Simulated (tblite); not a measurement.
## Geometry relaxation of C₅H₁₀Cl₂Si (part 1 of 2)

- system: C₅H₁₀Cl₂Si, SMILES ClC[SiH2]CC1(Cl)CC1
- method: GFN2-xTB geometry optimisation, gas phase (tblite 0.8.0)

It belongs to a series of runs on one base structure; here: CH2 inserted into a Si-C bond.

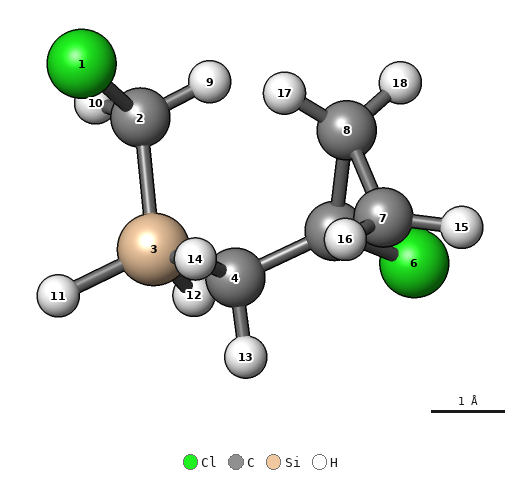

*The structure as given in the input (ball-and-stick view, seen at a tilt; atoms are numbered from 1 in the order of the input).*

Input file
```
{"job": {"kind": "relax", "xc": "GFN2-xTB", "basis": "xTB"}, "charge": 0, "multiplicity": 1}
Cl     2.453600     1.677800    -0.650000
C      1.989500     0.927100     0.886100
Si     1.586000    -0.854700     0.624000
C      0.074500    -1.080700    -0.488900
C     -1.181600    -0.336500    -0.097200
Cl    -1.915500    -0.766400     1.459100
C     -2.177500    -0.029700    -1.207500
C     -1.382900     1.088400    -0.581500
H      1.158100     1.482100     1.310800
H      2.839900     1.034600     1.579200
H      2.727200    -1.577700     0.019900
H      1.328600    -1.509000     1.934700
H     -0.163900    -2.158000    -0.504000
H      0.379700    -0.816600    -1.502800
H     -3.240700    -0.080800    -0.976000
H     -1.939200    -0.322500    -2.207500
H     -0.627700     1.556000    -1.196100
H     -1.916900     1.773000     0.059400
```

The first line tells a small driver script what to run in tblite; the rest is the geometry in Å.

Command:
```bash
OMP_NUM_THREADS=1 python <driver script> task.json out
```

Log
```
step      E/eV     max force
  0    -723.86097    1.921
  1    -723.94645    0.688
  2    -723.96799    0.432
  3    -723.98422    0.370
  4    -723.99647    0.306
  5    -724.00391    0.177
  6    -724.00790    0.178
  7    -724.01071    0.143
  8    -724.01316    0.126
  9    -724.01577    0.126
 10    -724.01797    0.122
 11    -724.01953    0.126
 12    -724.02074    0.090
 13    -724.02197    0.100
 14    -724.02337    0.110
 15    -724.02488    0.105
 16    -724.02620    0.117
 17    -724.02724    0.096
 18    -724.02819    0.080
 19    -724.02922    0.072
 20    -724.03031    0.090
 21    -724.03140    0.090
 22    -724.03243    0.089
 23    -724.03345    0.086
 24    -724.03448    0.077
 25    -724.03555    0.073
 26    -724.03665    0.073
 27    -724.03769    0.073
 28    -724.03856    0.079
 29    -724.03921    0.052
 30    -724.03965    0.046
 31    -724.03994    0.044
 32    -724.04013    0.039
 33    -724.04026    0.033
 34    -724.04037    0.025
 35    -724.04046    0.028
 36    -724.04054    0.021
 37    -724.04061    0.021
 38    -724.04069    0.024
 39    -724.04076    0.024
 40    -724.04084    0.022
 41    -724.04093    0.024
 42    -724.04104    0.035
 43    -724.04115    0.038
 44    -724.04125    0.025
 45    -724.04131    0.018
 46    -724.04136    0.018
 47    -724.04141    0.025
 48    -724.04147    0.023
 49    -724.04152    0.015
 50    -724.04156    0.016
 51    -724.04161    0.022
 52    -724.04166    0.027
 53    -724.04171    0.021
 54    -724.04176    0.016
 55    -724.04181    0.020
 56    -724.04186    0.023
 57    -724.04191    0.023
 58    -724.04196    0.019
 59    -724.04200    0.017
 60    -724.04205    0.023
 61    -724.04212    0.030
 62    -724.04221    0.027
 63    -724.04231    0.031
 64    -724.04240    0.023
 65    -724.04248    0.026
 66    -724.04256    0.021
 67    -724.04261    0.019
 68    -724.04265    0.016
 69    -724.04270    0.017
 70    -724.04276    0.023
 71    -724.04285    0.022
 72    -724.04292    0.023
 73    -724.04298    0.021
 74    -724.04303    0.022
 75    -724.04311    0.024
 76    -724.04323    0.037
 77    -724.04337    0.040
 78    -724.04347    0.024
 79    -724.04353    0.016
 80    -724.04357    0.017
 81    -724.04364    0.027
 82    -724.04371    0.029
 83    -724.04376    0.018
 84    -724.04378    0.012
 85    -724.04380    0.012
 86    -724.04382    0.010
```

Trajectory as extended XYZ (Å, eV, eV/Å), 27 of the 87 frames kept, from step=0 to step=86
```
18
Properties=species:S:1:pos:R:3:forces:R:3 step=0 energy=-723.86097
Cl    2.4536    1.6778   -0.6500    0.0050   0.1530  -0.1580
C     1.9895    0.9271    0.8861    0.5690   0.9770   0.7940
Si    1.5860   -0.8547    0.6240   -0.0220  -1.8800   0.3960
C     0.0745   -1.0807   -0.4889   -0.2590  -0.5190   0.2080
C    -1.1816   -0.3365   -0.0972   -0.3500   0.6990  -1.2310
Cl   -1.9155   -0.7664    1.4591    0.4100   0.0400  -0.2100
C    -2.1775   -0.0297   -1.2075   -0.1640   0.1740   0.8570
C    -1.3829    1.0884   -0.5815   -0.1700  -0.5320   0.1130
H     1.1581    1.4821    1.3108   -0.0410   0.1740  -0.0970
H     2.8399    1.0346    1.5792   -0.2500   0.0790  -0.3100
H     2.7272   -1.5777    0.0199   -0.1580   0.2280   0.0090
H     1.3286   -1.5090    1.9347    0.0500   0.2720  -0.2140
H    -0.1639   -2.1580   -0.5040    0.0880   0.3030  -0.0590
H     0.3797   -0.8166   -1.5028   -0.3180   0.1050  -0.0010
H    -3.2407   -0.0808   -0.9760    0.3160  -0.0320  -0.0440
H    -1.9392   -0.3225   -2.2075    0.1060  -0.1660  -0.2740
H    -0.6277    1.5560   -1.1961    0.1410  -0.0770   0.1860
H    -1.9169    1.7730    0.0594    0.0470   0.0020   0.0360
18
Properties=species:S:1:pos:R:3:forces:R:3 step=3 energy=-723.98422
Cl    2.4528    1.6851   -0.6539   -0.0530  -0.0080   0.0940
C     1.9981    0.9398    0.9050   -0.0860  -0.2110  -0.0090
Si    1.5855   -0.9104    0.6426   -0.0550   0.2120  -0.0240
C     0.0640   -1.0911   -0.4851    0.0620  -0.0250  -0.0050
C    -1.1862   -0.3257   -0.1342    0.0060  -0.0710   0.0620
Cl   -1.8883   -0.7624    1.4435    0.2870   0.0360  -0.1310
C    -2.1854   -0.0268   -1.2033   -0.0400   0.1150  -0.0780
C    -1.3871    1.0859   -0.5809   -0.0630  -0.0130  -0.0890
H     1.1544    1.4957    1.3071    0.0550   0.0770  -0.0590
H     2.8439    1.0453    1.5759    0.0640   0.1440   0.0000
H     2.7254   -1.5702    0.0158    0.0760  -0.0110  -0.1020
H     1.3285   -1.5017    1.9379   -0.0620  -0.0950   0.3520
H    -0.1666   -2.1550   -0.5089   -0.1330  -0.0980  -0.0790
H     0.3614   -0.8128   -1.4981   -0.1100   0.0300  -0.0100
H    -3.2355   -0.0838   -0.9740   -0.0750  -0.0470   0.0420
H    -1.9386   -0.3270   -2.2075   -0.0230  -0.0410  -0.1160
H    -0.6223    1.5496   -1.1831    0.1240   0.0040   0.0640
H    -1.9129    1.7720    0.0630    0.0280   0.0000   0.0880
18
Properties=species:S:1:pos:R:3:forces:R:3 step=7 energy=-724.01071
Cl    2.4438    1.6839   -0.6430   -0.0250  -0.0400  -0.0390
C     1.9954    0.9301    0.9132    0.0120   0.0560  -0.0100
Si    1.5794   -0.9169    0.6572   -0.0420  -0.0710   0.0650
C     0.0627   -1.1001   -0.4894   -0.0160   0.0040  -0.0530
C    -1.1857   -0.3268   -0.1476    0.0320  -0.0080  -0.0340
Cl   -1.8409   -0.7590    1.4322    0.0430  -0.0260   0.1340
C    -2.1923   -0.0191   -1.2150    0.0170  -0.0500   0.0120
C    -1.3904    1.0874   -0.5891    0.0630  -0.0050   0.0130
H     1.1609    1.5085    1.2991   -0.0310  -0.0040   0.0430
H     2.8486    1.0669    1.5724   -0.0090   0.0060   0.0230
H     2.7276   -1.5645    0.0040   -0.1020   0.0600   0.0420
H     1.3222   -1.5059    1.9766    0.0120   0.0540  -0.0460
H    -0.1858   -2.1641   -0.5229   -0.0330   0.0260  -0.0500
H     0.3434   -0.8085   -1.5015    0.0640  -0.0300  -0.0540
H    -3.2416   -0.0907   -0.9697    0.0390   0.0100  -0.0310
H    -1.9462   -0.3309   -2.2200   -0.0760   0.0430   0.0000
H    -0.6049    1.5480   -1.1690    0.0090   0.0190  -0.0020
H    -1.9049    1.7681    0.0742    0.0430  -0.0460  -0.0120
18
Properties=species:S:1:pos:R:3:forces:R:3 step=10 energy=-724.01797
Cl    2.4351    1.6745   -0.6436   -0.0040  -0.0050  -0.1000
C     1.9944    0.9332    0.9147   -0.0640  -0.0490   0.0370
Si    1.5684   -0.9173    0.6683   -0.0630   0.0020  -0.0510
C     0.0630   -1.1038   -0.5003    0.0140   0.0060   0.0070
C    -1.1811   -0.3293   -0.1510    0.0150  -0.0430   0.0020
Cl   -1.8153   -0.7619    1.4498    0.0770   0.0320  -0.0890
C    -2.1904   -0.0218   -1.2156    0.0130   0.0240   0.0190
C    -1.3818    1.0843   -0.5911    0.0080  -0.0240   0.0140
H     1.1610    1.5102    1.3025   -0.0660   0.0300   0.0420
H     2.8460    1.0755    1.5732    0.0290  -0.0150   0.0290
H     2.7127   -1.5539    0.0060   -0.0310   0.0100   0.0320
H     1.3205   -1.5010    1.9890   -0.0120   0.0370  -0.0250
H    -0.1994   -2.1643   -0.5376    0.0360   0.0110  -0.0400
H     0.3498   -0.8122   -1.5133    0.0380  -0.0310   0.0410
H    -3.2397   -0.0914   -0.9724    0.0150   0.0380   0.0260
H    -1.9616   -0.3255   -2.2283    0.0020   0.0140   0.0610
H    -0.5953    1.5519   -1.1661   -0.0270  -0.0310  -0.0060
H    -1.8948    1.7593    0.0775    0.0200  -0.0050   0.0000
18
Properties=species:S:1:pos:R:3:forces:R:3 step=13 energy=-724.02197
Cl    2.4282    1.6666   -0.6530   -0.0520  -0.0560   0.0650
C     1.9872    0.9327    0.9194   -0.0190   0.0450  -0.0200
Si    1.5560   -0.9168    0.6698    0.0290   0.0620   0.0080
C     0.0641   -1.1065   -0.5063    0.0030  -0.0310  -0.0170
C    -1.1767   -0.3340   -0.1544    0.0060   0.0250  -0.0240
Cl   -1.7921   -0.7600    1.4502    0.0190   0.0000  -0.0180
C    -2.1889   -0.0211   -1.2129   -0.0270   0.0140   0.0130
C    -1.3756    1.0803   -0.5899   -0.0010   0.0180   0.0060
H     1.1543    1.5139    1.3088    0.0120   0.0000  -0.0100
H     2.8450    1.0773    1.5751   -0.0670  -0.0350  -0.0490
H     2.7010   -1.5472    0.0110    0.0280  -0.0290   0.0030
H     1.3174   -1.4935    1.9924   -0.0390   0.0060   0.0090
H    -0.2018   -2.1643   -0.5507    0.0440  -0.0520  -0.0160
H     0.3589   -0.8173   -1.5159    0.0330   0.0170  -0.0100
H    -3.2373   -0.0866   -0.9697   -0.0290   0.0340   0.0620
H    -1.9690   -0.3212   -2.2264    0.0430  -0.0140  -0.0020
H    -0.5929    1.5501   -1.1659    0.0090  -0.0210  -0.0330
H    -1.8866    1.7540    0.0799    0.0090   0.0180   0.0340
18
Properties=species:S:1:pos:R:3:forces:R:3 step=17 energy=-724.02724
Cl    2.4058    1.6449   -0.6563   -0.0250   0.0400  -0.0370
C     1.9691    0.9381    0.9210   -0.0300  -0.0420   0.0020
Si    1.5445   -0.9084    0.6737    0.0090  -0.0950   0.0080
C     0.0686   -1.1156   -0.5197    0.0260   0.0190  -0.0160
C    -1.1680   -0.3378   -0.1643    0.0070  -0.0120   0.0120
Cl   -1.7559   -0.7582    1.4484   -0.0380  -0.0250   0.0490
C    -2.1925   -0.0160   -1.2070    0.0070   0.0060   0.0010
C    -1.3667    1.0796   -0.5886    0.0080   0.0060  -0.0260
H     1.1438    1.5227    1.3168   -0.0240   0.0340  -0.0140
H     2.8308    1.0721    1.5691    0.0030   0.0130   0.0110
H     2.6909   -1.5441    0.0206    0.0370  -0.0080   0.0200
H     1.3025   -1.4800    1.9977   -0.0400  -0.0040   0.0090
H    -0.1926   -2.1755   -0.5729    0.0360   0.0170   0.0110
H     0.3800   -0.8206   -1.5224   -0.0100   0.0210  -0.0310
H    -3.2392   -0.0711   -0.9505    0.0160  -0.0040   0.0130
H    -1.9714   -0.3173   -2.2209   -0.0390   0.0070   0.0110
H    -0.5882    1.5431   -1.1745    0.0020   0.0240  -0.0240
H    -1.8702    1.7506    0.0913    0.0540   0.0030   0.0010
18
Properties=species:S:1:pos:R:3:forces:R:3 step=20 energy=-724.03031
Cl    2.3876    1.6389   -0.6605   -0.0200   0.0270  -0.0220
C     1.9549    0.9361    0.9208   -0.0020  -0.0250   0.0090
Si    1.5422   -0.9172    0.6773   -0.0240   0.0490  -0.0340
C     0.0752   -1.1179   -0.5294   -0.0040   0.0240   0.0220
C    -1.1623   -0.3399   -0.1678    0.0130  -0.0050   0.0380
Cl   -1.7448   -0.7617    1.4545    0.0150   0.0160  -0.0870
C    -2.1939   -0.0123   -1.2025    0.0280  -0.0100   0.0340
C    -1.3603    1.0804   -0.5916    0.0420  -0.0400   0.0310
H     1.1355    1.5317    1.3169   -0.0070  -0.0450  -0.0280
H     2.8206    1.0701    1.5653   -0.0130   0.0200  -0.0060
H     2.6947   -1.5458    0.0293    0.0420  -0.0170   0.0320
H     1.2860   -1.4747    2.0024   -0.0310  -0.0380   0.0300
H    -0.1796   -2.1798   -0.5825    0.0010   0.0440  -0.0190
H     0.3894   -0.8175   -1.5313   -0.0340   0.0020   0.0280
H    -3.2385   -0.0631   -0.9361    0.0200  -0.0150  -0.0040
H    -1.9781   -0.3149   -2.2167   -0.0590   0.0060  -0.0030
H    -0.5854    1.5431   -1.1846   -0.0140   0.0030   0.0010
H    -1.8519    1.7506    0.0982    0.0450   0.0030  -0.0230
18
Properties=species:S:1:pos:R:3:forces:R:3 step=23 energy=-724.03345
Cl    2.3636    1.6354   -0.6682   -0.0160  -0.0100   0.0350
C     1.9394    0.9323    0.9204    0.0400   0.0560  -0.0520
Si    1.5371   -0.9224    0.6796    0.0420   0.0240   0.0480
C     0.0823   -1.1175   -0.5377    0.0110  -0.0190   0.0120
C    -1.1530   -0.3432   -0.1688    0.0180   0.0120  -0.0410
Cl   -1.7292   -0.7637    1.4508    0.0000   0.0010  -0.0070
C    -2.1919   -0.0104   -1.1935   -0.0080  -0.0070  -0.0090
C    -1.3464    1.0770   -0.5907    0.0040   0.0220   0.0050
H     1.1238    1.5344    1.3135   -0.0250  -0.0810  -0.0110
H     2.8076    1.0713    1.5605   -0.0080   0.0210  -0.0140
H     2.7028   -1.5489    0.0454   -0.0180   0.0060   0.0620
H     1.2631   -1.4731    2.0095   -0.0010  -0.0140  -0.0610
H    -0.1661   -2.1787   -0.5970   -0.0410  -0.0150  -0.0200
H     0.3954   -0.8132   -1.5377   -0.0160   0.0270   0.0140
H    -3.2345   -0.0562   -0.9199    0.0020  -0.0140   0.0310
H    -1.9951   -0.3108   -2.2120   -0.0150   0.0010  -0.0070
H    -0.5834    1.5429   -1.1956    0.0290  -0.0310   0.0010
H    -1.8243    1.7511    0.1031    0.0000   0.0210   0.0120
18
Properties=species:S:1:pos:R:3:forces:R:3 step=26 energy=-724.03665
Cl    2.3384    1.6327   -0.6731    0.0260   0.0360  -0.0580
C     1.9299    0.9342    0.9134   -0.0120  -0.0300   0.0280
Si    1.5370   -0.9220    0.6865   -0.0110  -0.0400  -0.0240
C     0.0914   -1.1194   -0.5435    0.0020  -0.0140  -0.0230
C    -1.1413   -0.3450   -0.1736   -0.0170   0.0030  -0.0020
Cl   -1.7141   -0.7651    1.4448   -0.0150  -0.0100   0.0600
C    -2.1902   -0.0085   -1.1855   -0.0160   0.0360  -0.0250
C    -1.3324    1.0758   -0.5896   -0.0450   0.0290  -0.0470
H     1.1073    1.5228    1.3082   -0.0510  -0.0230   0.0150
H     2.7948    1.0779    1.5540    0.0400   0.0540   0.0070
H     2.7095   -1.5517    0.0723    0.0050  -0.0040   0.0400
H     1.2401   -1.4756    2.0083    0.0100  -0.0070  -0.0250
H    -0.1600   -2.1790   -0.6146   -0.0210  -0.0240   0.0030
H     0.3986   -0.8046   -1.5412    0.0430   0.0180  -0.0070
H    -3.2294   -0.0525   -0.8988    0.0060  -0.0070   0.0500
H    -2.0152   -0.3063   -2.2089    0.0280   0.0090  -0.0010
H    -0.5765    1.5378   -1.2061    0.0400  -0.0300   0.0010
H    -1.7966    1.7548    0.1091   -0.0130   0.0040   0.0080
18
Properties=species:S:1:pos:R:3:forces:R:3 step=30 energy=-724.03965
Cl    2.3200    1.6367   -0.6834   -0.0080  -0.0070   0.0440
C     1.9210    0.9327    0.9100   -0.0020   0.0030  -0.0160
Si    1.5359   -0.9271    0.6870   -0.0030  -0.0060  -0.0110
C     0.0969   -1.1216   -0.5516   -0.0260   0.0140  -0.0040
C    -1.1349   -0.3446   -0.1771   -0.0140   0.0000   0.0090
Cl   -1.7058   -0.7670    1.4462    0.0120   0.0170  -0.0120
C    -2.1912   -0.0025   -1.1807   -0.0030  -0.0130   0.0170
C    -1.3253    1.0783   -0.5937    0.0210  -0.0190   0.0240
H     1.0852    1.5053    1.3043    0.0140  -0.0060  -0.0070
H     2.7875    1.0939    1.5473   -0.0310   0.0270  -0.0200
H     2.7205   -1.5576    0.1036    0.0240  -0.0230  -0.0060
H     1.2211   -1.4811    2.0026    0.0100  -0.0070   0.0120
H    -0.1571   -2.1812   -0.6294   -0.0060   0.0200  -0.0150
H     0.4090   -0.7941   -1.5442    0.0250  -0.0200   0.0000
H    -3.2238   -0.0505   -0.8714   -0.0080   0.0110  -0.0040
H    -2.0282   -0.3006   -2.2059    0.0070   0.0100   0.0080
H    -0.5649    1.5275   -1.2151   -0.0030  -0.0050   0.0120
H    -1.7745    1.7598    0.1132   -0.0120   0.0020  -0.0300
18
Properties=species:S:1:pos:R:3:forces:R:3 step=33 energy=-724.04026
Cl    2.3161    1.6369   -0.6821   -0.0060   0.0050  -0.0030
C     1.9183    0.9317    0.9087   -0.0090  -0.0060  -0.0040
Si    1.5349   -0.9293    0.6858    0.0250  -0.0140   0.0160
C     0.0958   -1.1211   -0.5541    0.0290  -0.0080   0.0080
C    -1.1350   -0.3450   -0.1769    0.0150  -0.0050  -0.0030
Cl   -1.7016   -0.7654    1.4465    0.0010   0.0040   0.0140
C    -2.1919   -0.0021   -1.1785    0.0000   0.0010   0.0020
C    -1.3225    1.0771   -0.5927   -0.0070   0.0060  -0.0020
H     1.0817    1.5019    1.3034   -0.0110   0.0020  -0.0040
H     2.7836    1.1007    1.5445   -0.0100   0.0000   0.0060
H     2.7241   -1.5608    0.1088   -0.0090  -0.0070  -0.0020
H     1.2193   -1.4824    2.0030    0.0130   0.0020  -0.0100
H    -0.1582   -2.1799   -0.6344   -0.0100   0.0000  -0.0110
H     0.4144   -0.7947   -1.5450   -0.0040  -0.0030  -0.0010
H    -3.2238   -0.0486   -0.8667   -0.0080   0.0140  -0.0120
H    -2.0296   -0.2982   -2.2044   -0.0020  -0.0010   0.0090
H    -0.5622    1.5247   -1.2150    0.0030  -0.0020   0.0030
H    -1.7720    1.7608    0.1109   -0.0120   0.0120  -0.0050
18
Properties=species:S:1:pos:R:3:forces:R:3 step=36 energy=-724.04054
Cl    2.3125    1.6381   -0.6819   -0.0040   0.0060  -0.0180
C     1.9155    0.9307    0.9074   -0.0050   0.0020   0.0090
Si    1.5376   -0.9319    0.6867   -0.0050   0.0070  -0.0110
C     0.0986   -1.1216   -0.5544   -0.0090  -0.0020   0.0010
C    -1.1330   -0.3453   -0.1767    0.0020   0.0120   0.0130
Cl   -1.6996   -0.7642    1.4480    0.0100   0.0020   0.0030
C    -2.1919   -0.0018   -1.1766    0.0080   0.0020   0.0000
C    -1.3214    1.0772   -0.5923   -0.0020   0.0050  -0.0040
H     1.0778    1.4996    1.3017   -0.0190  -0.0060  -0.0060
H     2.7795    1.1041    1.5435   -0.0020  -0.0080   0.0120
H     2.7262   -1.5642    0.1118    0.0070  -0.0110  -0.0100
H     1.2193   -1.4835    2.0022    0.0100  -0.0080   0.0150
H    -0.1593   -2.1792   -0.6385    0.0030  -0.0080   0.0010
H     0.4169   -0.7949   -1.5455   -0.0010   0.0050   0.0060
H    -3.2244   -0.0457   -0.8652    0.0070   0.0050  -0.0050
H    -2.0310   -0.2972   -2.2025    0.0000  -0.0080  -0.0040
H    -0.5606    1.5229   -1.2151    0.0010   0.0040  -0.0020
H    -1.7715    1.7631    0.1089   -0.0010   0.0010   0.0010
18
Properties=species:S:1:pos:R:3:forces:R:3 step=40 energy=-724.04084
Cl    2.3094    1.6400   -0.6837   -0.0050  -0.0080   0.0200
C     1.9126    0.9306    0.9070   -0.0030  -0.0060  -0.0130
Si    1.5400   -0.9339    0.6859   -0.0030  -0.0090   0.0050
C     0.0987   -1.1223   -0.5535   -0.0020   0.0070   0.0030
C    -1.1315   -0.3431   -0.1742   -0.0080  -0.0070  -0.0110
Cl   -1.6958   -0.7620    1.4508    0.0040   0.0050   0.0050
C    -2.1902   -0.0015   -1.1756   -0.0010   0.0030  -0.0060
C    -1.3210    1.0786   -0.5924    0.0110   0.0000  -0.0010
H     1.0708    1.4960    1.2986    0.0000  -0.0100  -0.0060
H     2.7748    1.1054    1.5458   -0.0150   0.0020  -0.0050
H     2.7282   -1.5695    0.1103   -0.0140   0.0090  -0.0010
H     1.2246   -1.4859    2.0039    0.0140   0.0040  -0.0130
H    -0.1609   -2.1796   -0.6409    0.0020   0.0090   0.0120
H     0.4181   -0.7945   -1.5439   -0.0050   0.0070   0.0030
H    -3.2235   -0.0417   -0.8669    0.0050  -0.0050   0.0080
H    -2.0305   -0.2987   -2.2014    0.0110  -0.0080   0.0030
H    -0.5591    1.5229   -1.2147    0.0030   0.0120  -0.0040
H    -1.7736    1.7656    0.1064    0.0080  -0.0040   0.0000
```

The GFN2-xTB geometry optimisation behind this (18 atoms in its input) took 1.4 s of wall time on one thread of Arm Neoverse N1, with a peak memory of 0.18 GiB. The host was shared, so the time is rough.
